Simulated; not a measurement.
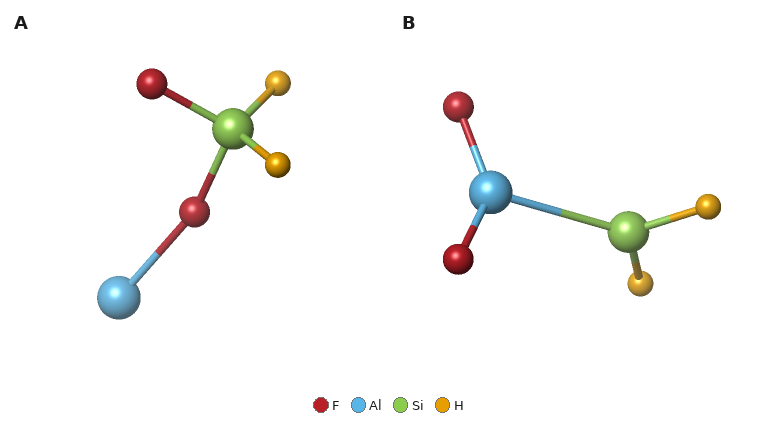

2 stationary structures of one formula. The species has charge +1 and is a spin singlet. Geometries: PBE0-D4/def2-TZVP. Electronic energies: ωB97M-V/def2-TZVPP, without zero-point energy. No frequency run is at hand to confirm each as a minimum.

Question: Rank them by energy, lowest first.

Answer: A is lowest (Cs); B lies 38.1 kcal/mol above it (C2v).

Give E(B) − E(A) in kcal/mol at these levels too: PBE0-D4/def2-TZVP; r2SCAN-D4/def2-TZVPP; ωB97M-V/def2-TZVPP; RHF-CCSD(T) (frozen core)/def2-TZVPP; PBE0-D4/def2-TZVPP; B3LYP-D4/def2-TZVPP; PBE-D4/def2-TZVPP.

```csv
level,E(B) − E(A) (kcal/mol)
PBE0-D4/def2-TZVP,+30.5
r2SCAN-D4/def2-TZVPP,+27.3
ωB97M-V/def2-TZVPP,+38.1
RHF-CCSD(T) (frozen core)/def2-TZVPP,+31.5
PBE0-D4/def2-TZVPP,+30.6
B3LYP-D4/def2-TZVPP,+33.8
PBE-D4/def2-TZVPP,+30.2
```

Run times: 14 timed runs behind this (inputs of 6 atoms) needed 1.4 to 82 s of wall time each (median 3.4 s), on 2 threads of Arm Neoverse V2. The hosts were shared, so the times are rough. The program was a development build.
